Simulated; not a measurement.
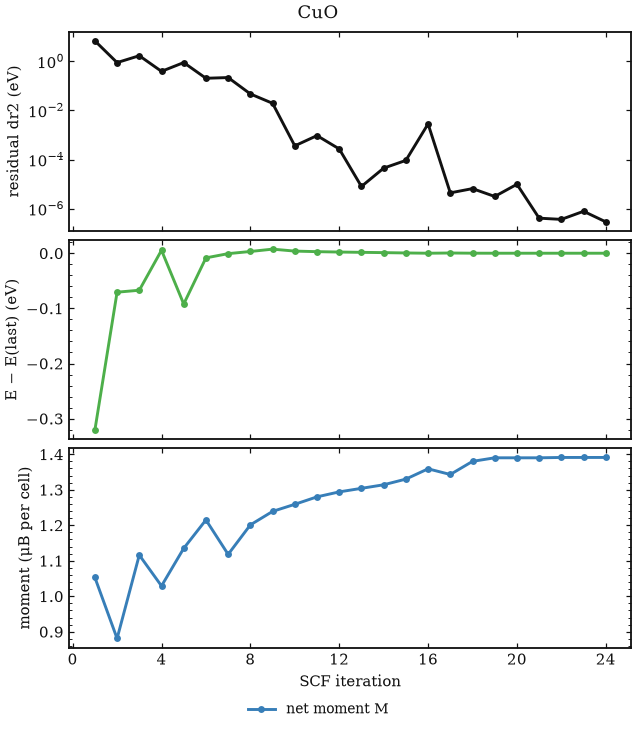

The plot shows the SCF iterations of a calculation: density residual dr2, Harris–Foulkes energy less its last value, magnetic moments. dr2 is the charge part; the magnetisation has a residual of its own.

The run: CuO (R-3m, 4 atoms in the cell), by the program, DFT PBE, scalar-relativistic, plane waves, PAW; cutoff 420 eV, 18×18×18 k-mesh, Gaussian smearing of 0.1 eV, collinear spins.

Did the calculation converge?

It did not finish: the time limit cut it off after 24 iterations. The residual comes down slowly and unevenly, and has reached only 2.9 × 10⁻⁷ when the run stops. The program keeps the magnetisation out of the quasi-Newton mixer until iteration 13 and then restarts the mixer with it.

Read the residual at the first and at the last step drawn.

It starts near 7 and ends near 3 × 10⁻⁷ eV.

What happens to the magnetisation?

The net moment goes from 1.1 to 1.4 μB per cell, though in an unconverged run this needn't be final.

Timing: the PBE single point behind this (4 atoms in its input) was stopped at its time limit after 3 min of wall time on one thread of Arm Neoverse V1, with a peak memory of 1.1 GiB. The host was shared, so the time is rough. The program was a development build.
